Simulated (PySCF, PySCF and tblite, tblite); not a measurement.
# C₄H₁₂AsB: a scan of pyramidal angle

Aim: follow energy and NMR parameters of C₄H₁₂AsB (`CB(C)[As](C)C`) along pyramidal angle.

Computed with tblite 0.8.0 (tight binding) and PySCF 2.14.0 (DFT, with response routines of our own); each step states its level. Atoms count from 0 throughout.

### 1 The molecule as given

18 atoms, charge 0, multiplicity 1; geometry from: force field or distance geometry start.

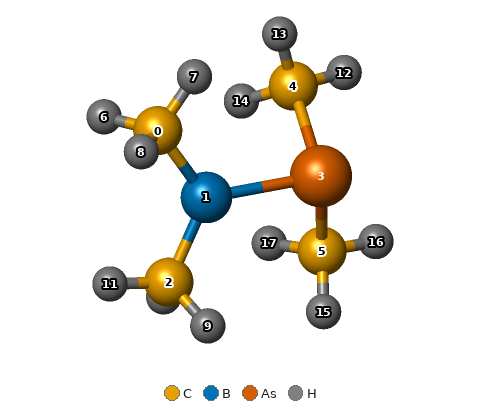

The starting geometry (carbon amber, boron blue, arsenic orange, hydrogen grey), atoms numbered.

### 2 GFN2-xTB relaxation, start minimum

Job settings and geometry (Å):

```
{"job": {"xc": "GFN2-xTB", "basis": "xTB", "kind": "relax"}, "charge": 0, "multiplicity": 1}
C      1.634600    -1.369400     0.746100
B      0.932000    -0.097800     0.062500
C      1.540400     0.478600    -1.280300
As    -0.563000     0.893400     1.063400
C     -1.753900    -0.691000     1.134700
C     -1.435900     1.610700    -0.550100
H      1.522700    -2.241700     0.073300
H      1.151000    -1.585900     1.725000
H      2.707300    -1.159600     0.916300
H      1.844500     1.532000    -1.119700
H      0.757400     0.443300    -2.081300
H      2.403900    -0.120000    -1.605400
H     -2.786500    -0.360000     1.392600
H     -1.391700    -1.395500     1.902500
H     -1.771300    -1.197400     0.147100
H     -0.805900     2.422700    -0.959700
H     -2.420100     2.032200    -0.269300
H     -1.574400     0.811700    -1.309200
```

The run is started by

```sh
$ OMP_NUM_THREADS=1 python ens_run.py task.json out
```

This one command runs the whole study; its stages follow in the order run.

Output:

```text
step      E/eV     max force
  0    -496.28303    0.959
  1    -496.36815    0.535
  2    -496.42715    0.339
  3    -496.43570    0.218
  4    -496.44298    0.133
  5    -496.44531    0.147
  6    -496.45058    0.154
  7    -496.45281    0.142
  8    -496.45457    0.135
  9    -496.45579    0.130
 10    -496.45713    0.108
 11    -496.45830    0.109
 12    -496.45933    0.076
 13    -496.46014    0.073
 14    -496.46085    0.066
 15    -496.46162    0.098
 16    -496.46243    0.100
 17    -496.46300    0.083
 18    -496.46329    0.047
 19    -496.46342    0.039
 20    -496.46352    0.033
 21    -496.46363    0.034
 22    -496.46375    0.038
 23    -496.46388    0.051
 24    -496.46403    0.055
 25    -496.46419    0.042
 26    -496.46434    0.035
 27    -496.46446    0.031
 28    -496.46456    0.026
 29    -496.46464    0.023
 30    -496.46471    0.021
 31    -496.46478    0.020
 32    -496.46483    0.020
 33    -496.46488    0.014
 34    -496.46490    0.011
 35    -496.46492    0.010
 36    -496.46495    0.014
 37    -496.46497    0.012
 38    -496.46499    0.012
 39    -496.46501    0.012
 40    -496.46504    0.019
 41    -496.46508    0.028
 42    -496.46514    0.027
 43    -496.46520    0.015
 44    -496.46523    0.016
 45    -496.46525    0.016
 46    -496.46528    0.018
 47    -496.46532    0.020
 48    -496.46537    0.017
 49    -496.46540    0.014
 50    -496.46543    0.016
 51    -496.46546    0.015
 52    -496.46549    0.012
 53    -496.46552    0.013
 54    -496.46554    0.013
 55    -496.46557    0.022
 56    -496.46563    0.032
 57    -496.46573    0.037
 58    -496.46586    0.026
 59    -496.46594    0.017
 60    -496.46598    0.017
 61    -496.46600    0.015
 62    -496.46604    0.015
 63    -496.46608    0.017
 64    -496.46612    0.017
 65    -496.46615    0.015
 66    -496.46619    0.021
 67    -496.46624    0.019
 68    -496.46629    0.016
 69    -496.46633    0.014
 70    -496.46637    0.017
 71    -496.46644    0.025
 72    -496.46654    0.031
 73    -496.46671    0.044
 74    -496.46691    0.043
 75    -496.46707    0.025
 76    -496.46716    0.021
 77    -496.46720    0.019
 78    -496.46724    0.017
 79    -496.46727    0.013
 80    -496.46729    0.013
 81    -496.46731    0.012
 82    -496.46733    0.012
 83    -496.46734    0.014
 84    -496.46736    0.014
 85    -496.46738    0.011
 86    -496.46739    0.010
 87    -496.46741    0.012
 88    -496.46744    0.016
 89    -496.46748    0.021
 90    -496.46754    0.026
 91    -496.46761    0.024
 92    -496.46766    0.017
 93    -496.46770    0.015
 94    -496.46773    0.016
 95    -496.46775    0.013
 96    -496.46777    0.011
 97    -496.46780    0.013
 98    -496.46783    0.015
 99    -496.46790    0.025
100    -496.46800    0.031
101    -496.46814    0.030
102    -496.46828    0.023
103    -496.46837    0.023
104    -496.46844    0.023
105    -496.46849    0.020
106    -496.46854    0.026
107    -496.46860    0.021
108    -496.46869    0.017
109    -496.46873    0.021
110    -496.46880    0.017
111    -496.46883    0.013
112    -496.46887    0.013
113    -496.46889    0.010
114    -496.46892    0.012
115    -496.46894    0.013
116    -496.46896    0.014
117    -496.46899    0.015
118    -496.46902    0.013
119    -496.46904    0.011
120    -496.46906    0.010
121    -496.46908    0.010
122    -496.46910    0.010
123    -496.46913    0.014
124    -496.46917    0.013
125    -496.46921    0.013
126    -496.46925    0.016
127    -496.46929    0.016
128    -496.46932    0.013
129    -496.46935    0.012
130    -496.46937    0.013
131    -496.46940    0.015
132    -496.46943    0.014
133    -496.46952    0.020
134    -496.46957    0.021
135    -496.46969    0.024
136    -496.46977    0.023
137    -496.46983    0.020
138    -496.46987    0.025
139    -496.46993    0.021
140    -496.46999    0.022
141    -496.47004    0.023
142    -496.47012    0.024
143    -496.47022    0.038
144    -496.47036    0.044
145    -496.47049    0.033
146    -496.47059    0.025
147    -496.47065    0.019
148    -496.47071    0.022
149    -496.47077    0.026
150    -496.47084    0.027
151    -496.47091    0.028
152    -496.47100    0.031
153    -496.47104    0.023
154    -496.47111    0.024
155    -496.47115    0.020
156    -496.47121    0.015
157    -496.47127    0.022
158    -496.47136    0.029
159    -496.47145    0.028
160    -496.47156    0.031
161    -496.47168    0.045
162    -496.47176    0.054
163    -496.47194    0.033
164    -496.47206    0.023
165    -496.47215    0.026
166    -496.47224    0.024
167    -496.47233    0.023
168    -496.47240    0.019
169    -496.47245    0.031
170    -496.47249    0.014
171    -496.47253    0.011
172    -496.47257    0.007
173    -496.47259    0.015
174    -496.47262    0.015
175    -496.47263    0.010
176    -496.47264    0.008
177    -496.47265    0.009
178    -496.47266    0.008
179    -496.47267    0.006
180    -496.47267    0.004
181    -496.47268    0.005
182    -496.47268    0.006
183    -496.47269    0.007
184    -496.47269    0.005
185    -496.47270    0.006
186    -496.47270    0.006
187    -496.47271    0.007
188    -496.47271    0.007
189    -496.47272    0.007
190    -496.47273    0.008
191    -496.47274    0.009
192    -496.47275    0.010
193    -496.47276    0.009
194    -496.47277    0.006
195    -496.47278    0.006
196    -496.47278    0.004
197    -496.47279    0.005
198    -496.47279    0.005
199    -496.47280    0.005
200    -496.47280    0.003
201    -496.47280    0.003
```

Relaxing gained 0.190 eV and moved the atoms by 0.31 Å on average (rms).

### 3 Relaxed scan, pyramidal angle

Job settings and geometry (Å):

```
{"job": {"xc": "GFN2-xTB", "basis": "xTB", "coordinate": [["t", [5, 1, 4, 3], 0.3333333333333333], ["t", [1, 4, 5, 3], 0.3333333333333333], ["t", [4, 5, 1, 3], 0.3333333333333333]], "kind": "drive"}, "charge": 0, "multiplicity": 1}
C      1.529220    -1.392573     0.673502
B      0.980804    -0.046943     0.065013
C      1.709710     0.608227    -1.167985
As    -0.584849     0.887349     0.945233
C     -1.733929    -0.708893     1.232625
C     -1.515453     1.538054    -0.685273
H      0.918964    -2.219104     0.301803
H      1.447352    -1.425688     1.761410
H      2.559475    -1.621028     0.403872
H      2.066399     1.605324    -0.898941
H      1.021815     0.758977    -2.001843
H      2.562324     0.045121    -1.544602
H     -2.733911    -0.394103     1.530773
H     -1.325764    -1.331627     2.026050
H     -1.816286    -1.305575     0.325699
H     -0.972555     2.374332    -1.121642
H     -2.515857     1.884455    -0.426116
H     -1.606217     0.750013    -1.431233
```

Output:

```text
point  coordinate     E/eV
  0    -48.600     -496.47274
  1    -37.600     -496.28404
  2    -20.300     -495.78687
  3      0.000     -495.50428
  4     20.300     -495.78812
  5     37.500     -496.26188
  6     48.600     -496.46915
  7     55.800     -496.30102
```

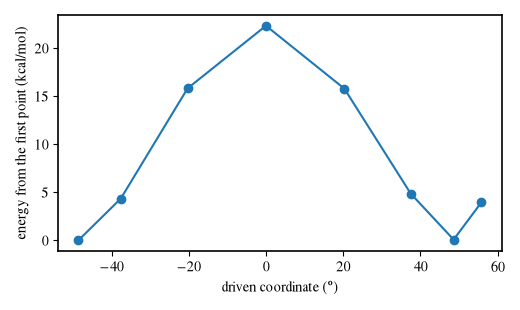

Energy along the scan.

### 4 Relaxed scan, pyramidal angle

job is that of step 3.

Output:

```text
point  coordinate     E/eV
  0    -55.600     -496.30202
```

### 5 Shieldings, coordinate held at 55.8: PBE0/pcSseg-1 in water

Job settings and geometry (Å):

```
{"job": {"kind": "nmr", "xc": "PBE0", "basis": "pcSseg-1", "solvent": "water", "every": 1, "pop": false}, "charge": 0, "multiplicity": 1}
C      1.451747    -1.174226     0.832452
B      0.795725    -0.323757    -0.321314
C      1.685026     0.797650    -0.976321
As    -1.111693    -0.729470    -0.974814
C     -1.687792    -0.887511     0.939606
C     -1.528983     1.228550    -0.856593
H      1.126426    -2.215184     0.835202
H      1.163617    -0.761701     1.800768
H      2.540924    -1.160349     0.810663
H      2.332805     1.305169    -0.261800
H      1.137835     1.555288    -1.534641
H      2.352473     0.307212    -1.689300
H     -1.248951    -0.095672     1.537896
H     -1.411628    -1.849548     1.366618
H     -2.773678    -0.800802     0.997631
H     -1.294491     1.748453    -1.784332
H     -0.977548     1.692660    -0.044834
H     -2.595744     1.354049    -0.670799
```

Output:

```text
coarse grid: 62896 points
cycle   1  E = -2419.5251933417  dE = -6.395e-01  |g| = 8.448e-01  |ddm| = 3.772e+00
cycle   2  E = -2419.4991108324  dE =  2.608e-02  |g| = 7.839e-01  |ddm| = 1.051e+00
cycle   3  E = -2419.6068545136  dE = -1.077e-01  |g| = 1.179e-01  |ddm| = 6.744e-01
cycle   4  E = -2419.6101047498  dE = -3.250e-03  |g| = 2.898e-02  |ddm| = 1.443e-01
cycle   5  E = -2419.6103256068  dE = -2.209e-04  |g| = 5.916e-03  |ddm| = 2.712e-02
cycle   6  E = -2419.6103347082  dE = -9.101e-06  |g| = 1.028e-03  |ddm| = 7.203e-03
final grid: 133584 points
cycle   7  E = -2419.6102475964  dE = -1.090e-07  |g| = 1.152e-03  |ddm| = 3.954e-03
cycle   8  E = -2419.6102474750  dE =  1.214e-07  |g| = 1.410e-03  |ddm| = 2.902e-03
cycle   9  E = -2419.6102479848  dE = -5.098e-07  |g| = 7.334e-05  |ddm| = 1.489e-03
cycle  10  E = -2419.6102479859  dE = -1.125e-09  |g| = 1.118e-05  |ddm| = 9.683e-05
cycle  11  E = -2419.6102479860  dE = -3.229e-11  |g| = 7.132e-06  |ddm| = 2.058e-05
converged SCF energy = -2419.6102479860

GIAO shielding tensors (ppm)
atom      isotropic    diamagn.    paramagn.     s11        s22        s33       span
  0 C      169.673     253.858     -84.185    151.113    169.382    188.523     37.411
  1 B       -7.600     186.871    -194.472    -80.655    -52.557    110.410    191.065
  2 C      167.728     253.610     -85.882    145.658    175.773    181.754     36.096
  3 As    1644.626    2879.203   -1234.577   1531.708   1639.935   1762.234    230.525
  4 C      173.628     249.746     -76.118    156.754    176.917    187.212     30.459
  5 C      173.294     249.578     -76.284    154.309    178.604    186.969     32.660
  6 H       30.216      31.587      -1.371     25.336     31.090     34.221      8.885
  7 H       30.540      31.477      -0.936     26.021     30.693     34.907      8.886
  8 H       30.506      30.480       0.026     26.216     29.305     35.996      9.779
  9 H       30.223      31.006      -0.783     26.913     28.716     35.038      8.125
 10 H       29.969      32.497      -2.528     24.924     31.621     33.362      8.438
 11 H       30.873      29.460       1.413     26.754     28.847     37.018     10.265
 12 H       31.123      32.506      -1.383     27.149     29.160     37.061      9.913
 13 H       30.530      31.003      -0.473     25.448     27.494     38.649     13.201
 14 H       30.702      30.170       0.532     25.187     27.856     39.062     13.875
 15 H       30.505      30.570      -0.065     25.656     26.707     39.154     13.498
 16 H       30.894      32.356      -1.462     26.553     29.431     36.699     10.146
 17 H       30.882      30.282       0.600     25.280     28.276     39.090     13.811
```

It took 33 s on 1 thread of Arm Neoverse V2, shared host; peak memory 0.96 GiB.

Key values: HOMO -6.69 eV, LUMO -0.70 eV; dipole 1.80 D.

The fields below are evaluated on a grid from the run's orbitals.

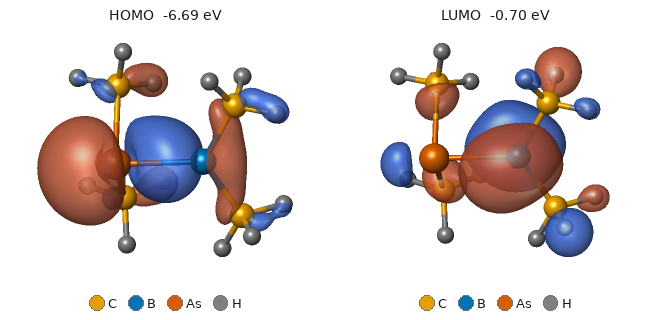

Frontier orbitals at PBE0/pcSseg-1; each surface holds 70 % of the orbital's density, blue and red mark the sign.

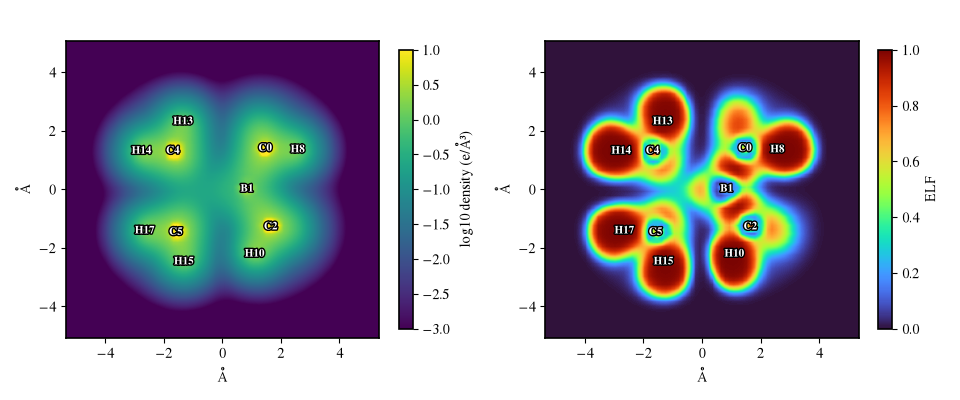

Density (left) and ELF (right) in a plane through or near 11 of the atoms.

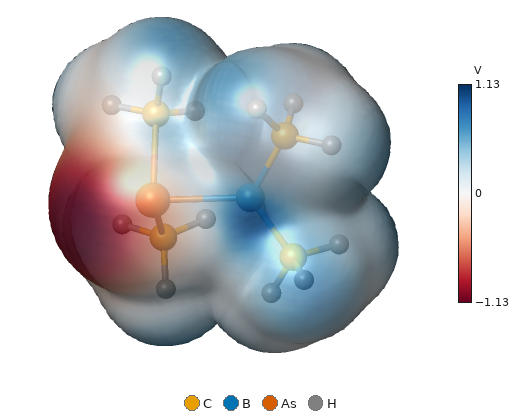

The potential that a unit positive charge feels on the 0.002 e/bohr³ surface, from -1.13 V near As3 to 1.07 V near H16.

### 6 Shieldings, coordinate held at 0: PBE0/pcSseg-1 in water

Job settings and geometry (Å):

```
{"job": {"kind": "nmr", "xc": "PBE0", "basis": "pcSseg-1", "solvent": "water", "every": 1, "pop": false}, "charge": 0, "multiplicity": 1}
C      1.766447    -1.391330     0.712179
B      1.086096    -0.224394    -0.136056
C      1.953678     0.628427    -1.167928
As    -0.734179     0.148271     0.086221
C     -1.996251    -0.728911     1.313418
C     -1.796074     1.505178    -0.860683
H      2.123044    -2.194981     0.068472
H      1.083506    -1.838134     1.437080
H      2.635127    -1.034462     1.263561
H      2.751240     1.170656    -0.660849
H      1.360878     1.366075    -1.712157
H      2.439317    -0.006142    -1.908035
H     -2.397812    -0.012275     2.031265
H     -1.483452    -1.517893     1.859745
H     -2.828733    -1.169833     0.763649
H     -1.158490     2.037923    -1.563275
H     -2.221498     2.224670    -0.160071
H     -2.611801     1.038863    -1.415038
```

Output:

```text
coarse grid: 62896 points
cycle   1  E = -2419.5232493455  dE = -5.310e-01  |g| = 8.476e-01  |ddm| = 3.676e+00
cycle   2  E = -2419.4991425035  dE =  2.411e-02  |g| = 7.945e-01  |ddm| = 9.827e-01
cycle   3  E = -2419.6019804162  dE = -1.028e-01  |g| = 1.222e-01  |ddm| = 6.743e-01
cycle   4  E = -2419.6051904344  dE = -3.210e-03  |g| = 3.879e-02  |ddm| = 1.652e-01
cycle   5  E = -2419.6056187551  dE = -4.283e-04  |g| = 7.575e-03  |ddm| = 4.203e-02
cycle   6  E = -2419.6056346638  dE = -1.591e-05  |g| = 1.886e-03  |ddm| = 9.847e-03
cycle   7  E = -2419.6056356511  dE = -9.874e-07  |g| = 7.810e-04  |ddm| = 2.665e-03
final grid: 133584 points
cycle   8  E = -2419.6056690811  dE = -1.649e-08  |g| = 8.530e-04  |ddm| = 2.012e-03
cycle   9  E = -2419.6056690014  dE =  7.978e-08  |g| = 9.751e-04  |ddm| = 1.479e-03
cycle  10  E = -2419.6056692268  dE = -2.254e-07  |g| = 1.240e-04  |ddm| = 8.728e-04
cycle  11  E = -2419.6056692302  dE = -3.429e-09  |g| = 3.661e-06  |ddm| = 1.065e-04
cycle  12  E = -2419.6056692302  dE =  2.728e-12  |g| = 3.227e-06  |ddm| = 1.257e-05
converged SCF energy = -2419.6056692302

GIAO shielding tensors (ppm)
atom      isotropic    diamagn.    paramagn.     s11        s22        s33       span
  0 C      180.297     253.304     -73.006    164.357    187.244    189.291     24.935
  1 B       46.462     192.094    -145.632     -0.815     26.244    113.956    114.771
  2 C      180.271     253.265     -72.994    164.360    187.295    189.158     24.797
  3 As    1378.722    2883.884   -1505.161   1272.794   1282.103   1581.271    308.477
  4 C      178.971     250.202     -71.231    171.514    172.885    192.514     21.000
  5 C      179.056     250.241     -71.185    171.770    172.890    192.507     20.737
  6 H       31.068      30.504       0.564     27.473     27.819     37.912     10.439
  7 H       30.603      33.139      -2.536     24.703     32.076     35.030     10.327
  8 H       31.080      30.468       0.612     27.173     28.260     37.807     10.634
  9 H       31.074      30.509       0.565     27.400     27.930     37.893     10.493
 10 H       30.601      33.124      -2.523     24.714     32.045     35.044     10.330
 11 H       31.067      30.435       0.631     27.219     28.155     37.826     10.607
 12 H       29.834      29.757       0.077     23.940     27.087     38.474     14.534
 13 H       29.715      30.879      -1.164     23.338     28.117     37.690     14.352
 14 H       29.876      29.745       0.131     24.018     27.120     38.490     14.472
 15 H       29.723      30.904      -1.181     23.328     28.148     37.694     14.367
 16 H       29.865      29.764       0.101     24.000     27.099     38.496     14.496
 17 H       29.861      29.759       0.102     23.974     27.118     38.490     14.516
```

It took 27 s on 1 thread of Arm Neoverse V2, shared host; peak memory 1.1 GiB.

Key values: HOMO -5.69 eV, LUMO 0.23 eV; dipole 2.47 D.

### 7 Shieldings, coordinate held at -55.6: PBE0/pcSseg-1 in water

Job settings and geometry (Å):

```
{"job": {"kind": "nmr", "xc": "PBE0", "basis": "pcSseg-1", "solvent": "water", "every": 1, "pop": false}, "charge": 0, "multiplicity": 1}
C      1.427869    -1.369915     0.679539
B      0.925844     0.020823     0.134510
C      1.607138     0.612854    -1.157176
As    -0.554512     1.049556     1.126602
C     -1.613959    -0.653910     1.175956
C     -1.427163     1.473421    -0.627996
H      0.821222    -2.167055     0.245620
H      1.336712    -1.470505     1.761993
H      2.458194    -1.592678     0.404411
H      2.009699     1.606197    -0.946750
H      0.891054     0.754389    -1.966682
H      2.419452     0.004410    -1.552462
H     -2.660688    -0.428560     1.384171
H     -1.260054    -1.322205     1.958786
H     -1.557310    -1.168709     0.222203
H     -0.936658     2.309111    -1.124544
H     -2.467710     1.755477    -0.462610
H     -1.406926     0.610111    -1.285371
```

Output:

```text
coarse grid: 62896 points
cycle   1  E = -2419.5249677128  dE = -6.430e-01  |g| = 8.446e-01  |ddm| = 3.760e+00
cycle   2  E = -2419.4991344305  dE =  2.583e-02  |g| = 7.830e-01  |ddm| = 1.045e+00
cycle   3  E = -2419.6065703081  dE = -1.074e-01  |g| = 1.178e-01  |ddm| = 6.719e-01
cycle   4  E = -2419.6098077169  dE = -3.237e-03  |g| = 2.896e-02  |ddm| = 1.441e-01
cycle   5  E = -2419.6100283862  dE = -2.207e-04  |g| = 5.848e-03  |ddm| = 2.716e-02
cycle   6  E = -2419.6100372617  dE = -8.875e-06  |g| = 1.023e-03  |ddm| = 7.175e-03
final grid: 133584 points
cycle   7  E = -2419.6101146454  dE = -1.467e-07  |g| = 1.130e-03  |ddm| = 3.880e-03
cycle   8  E = -2419.6101145270  dE =  1.184e-07  |g| = 1.387e-03  |ddm| = 2.864e-03
cycle   9  E = -2419.6101150225  dE = -4.955e-07  |g| = 7.562e-05  |ddm| = 1.454e-03
cycle  10  E = -2419.6101150236  dE = -1.135e-09  |g| = 9.970e-06  |ddm| = 9.196e-05
cycle  11  E = -2419.6101150236  dE = -2.092e-11  |g| = 7.397e-06  |ddm| = 1.813e-05
converged SCF energy = -2419.6101150236

GIAO shielding tensors (ppm)
atom      isotropic    diamagn.    paramagn.     s11        s22        s33       span
  0 C      167.554     253.728     -86.174    148.781    167.201    186.681     37.900
  1 B       -9.434     187.159    -196.592    -83.892    -55.847    111.438    195.330
  2 C      168.864     253.890     -85.026    149.689    171.324    185.578     35.889
  3 As    1638.926    2879.489   -1240.563   1526.768   1623.276   1766.733    239.965
  4 C      173.656     249.791     -76.134    156.219    176.793    187.957     31.738
  5 C      172.009     249.551     -77.542    157.609    172.327    186.090     28.481
  6 H       30.414      31.357      -0.944     26.141     30.442     34.657      8.516
  7 H       30.029      31.560      -1.531     25.192     31.106     33.790      8.598
  8 H       30.386      30.444      -0.058     25.998     29.077     36.082     10.083
  9 H       30.317      30.517      -0.200     25.580     30.112     35.259      9.679
 10 H       30.157      31.981      -1.823     25.068     31.566     33.838      8.769
 11 H       30.409      31.029      -0.621     26.335     29.163     35.728      9.394
 12 H       30.675      30.134       0.541     25.211     27.808     39.005     13.794
 13 H       30.551      31.056      -0.505     25.460     27.527     38.667     13.208
 14 H       31.177      32.477      -1.300     27.135     29.257     37.138     10.003
 15 H       30.509      30.867      -0.358     25.676     27.229     38.622     12.946
 16 H       30.668      30.075       0.593     25.189     27.877     38.938     13.749
 17 H       31.100      32.432      -1.331     27.207     29.155     36.939      9.732
```

Run time: 28 s. Hardware: 1 thread of Arm Neoverse V2, shared host; peak memory 1.1 GiB.

Key values: HOMO -6.69 eV, LUMO -0.71 eV; dipole 1.80 D.

(Part 1 of 4 ends here.)
